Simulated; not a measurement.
# CH5AlCl2S: vertical energies of changing the electron count

A script is to give vertical energies of changing the electron count; the system is CH5AlCl2S. SMILES: [CH3][Al-]([SH2+])([Cl])[Cl].

All numbers are computed with the Python package of the program. Level of theory: PBE+D4/def2-TZVP.

## Step 1: Starting point

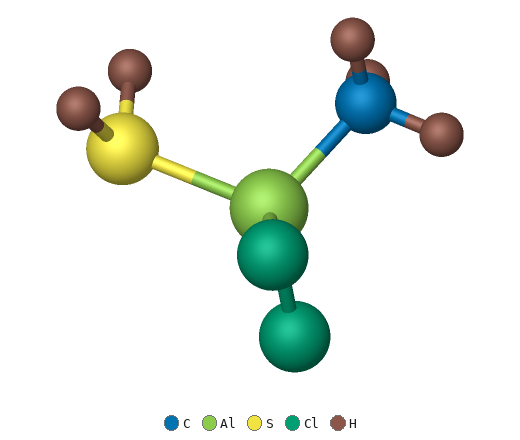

The starting structure, viewed from a chosen angle; carbon blue, aluminium green, sulfur yellow, chlorine teal, hydrogen brown.

ch5alcl2s.xyz, read by the script:

```xyz
10

C    -1.28850    0.07260    0.65550
Al    0.03110    0.20930   -0.79550
S     1.89050   -0.72690   -0.08780
Cl   -0.62040   -0.85730   -2.58310
Cl    0.41640    2.32000   -1.32900
H    -1.52170   -0.92830    0.90580
H    -0.94450    0.66530    1.54150
H    -2.24080    0.59760    0.27920
H     1.62770   -1.64290    0.92760
H     2.73330    0.23940    0.48870
```

## Step 2: The script

Input file ip_ch5alcl2s.py:

```python
"""Vertical ionisation energy of CH5AlCl2S."""

from dataclasses import dataclass

import dft as az


@dataclass
class RunConfig:
    basis_set: str = "def2-TZVP"
    functional: str = "pbe"
    dispersion: str = "d4"


opts = RunConfig()


def energy_of(molecule, charge=0, unpaired=0):
    calc = (
        molecule.calculation()
        .basis(gaussian=opts.basis_set)
        .functional(opts.functional, dispersion=opts.dispersion)
    )
    if charge:
        calc = calc.charge(charge)
    if unpaired:
        calc = calc.spin("collinear", total=unpaired)
    report = calc.run(threads=1, pin="off").report
    if report["published_state_doubts"]:
        print("  doubts:", report["published_state_doubts"])
    return report["free_energy_ev"]

mol = az.Crystal.molecule_from_extxyz("ch5alcl2s.xyz")

# total-energy differences at one geometry
parent = energy_of(mol, 0, 0)
cation = energy_of(mol, 1, 1)
print(f"E(N)   = {parent:.5f} eV")
print(f"E(N-1) = {cation:.5f} eV  (1 unpaired)")
print(f"vertical ionisation energy {cation - parent:.3f} eV")
```

## Step 3: The calls as engine input

The engine receives this input (first run):

```yaml
crystal:
  periodic: [false, false, false]
  atoms:
    - { symbol: C, position_ang: [-1.2885, 0.0726, 0.6555] }
    - { symbol: Al, position_ang: [0.0311, 0.2093, -0.7955] }
    - { symbol: S, position_ang: [1.8905, -0.7269, -0.0878] }
    - { symbol: Cl, position_ang: [-0.6204, -0.8573, -2.5831] }
    - { symbol: Cl, position_ang: [0.4164, 2.32, -1.329] }
    - { symbol: H, position_ang: [-1.5217, -0.9283, 0.9058] }
    - { symbol: H, position_ang: [-0.9445, 0.6653, 1.5415] }
    - { symbol: H, position_ang: [-2.2408, 0.5976, 0.2792] }
    - { symbol: H, position_ang: [1.6277, -1.6429, 0.9276] }
    - { symbol: H, position_ang: [2.7333, 0.2394, 0.4887] }
basis:
  gaussian:
    orbitals: def2-TZVP
hamiltonian:
  xc: pbe
  dispersion: d4
```

## Step 4: The run

Launch:

```console
python ip_ch5alcl2s.py
```

The program printed:

```text
E(N)   = -43581.69449 eV
E(N-1) = -43572.55949 eV  (1 unpaired)
vertical ionisation energy 9.135 eV
```

It took 54 s on 1 thread of Arm Neoverse V2, shared host; peak memory 0.5 GiB.

## Step 5: Inputs of later runs

The engine's inputs for the other runs:

Run 2, against run 1:

```diff
@@ -19,0 +20,4 @@
+magnetization:
+  spin_polarized: true
+  initial_magnetization: 1.0
+total_charge: 1.0
```

## Step 6: The runs side by side

One row for each of the 2 runs:

```tsv
run	system	unpaired or total moment	energy (eV)	<S²>	SCF cycles	CPU time (s)
1	CH5AlCl2S	not set	-43581.6945	0.00	20	7
2	CH5AlCl2S, charge +1	1	-43572.5595	0.75	79	47
```

Totals carry meaning only in balanced differences at one level of theory.

## Step 7: Results

| quantity | value |
| --- | --- |
| vertical ionisation energy | 9.135 eV |
| runs compared | 2 |

What this shows: The ionisation energy is a difference of two total energies at the neutral geometry. At this unrelaxed geometry removing an electron costs 9.14 eV. The geometry is a force-field or estimated start, not a minimum of this method, and the basis set is short of its limit. All parts are taken at fixed geometry, without zero-point energy. At an unrelaxed start these energies can be a whole eV from those at the minimum, and a small affinity can change sign.
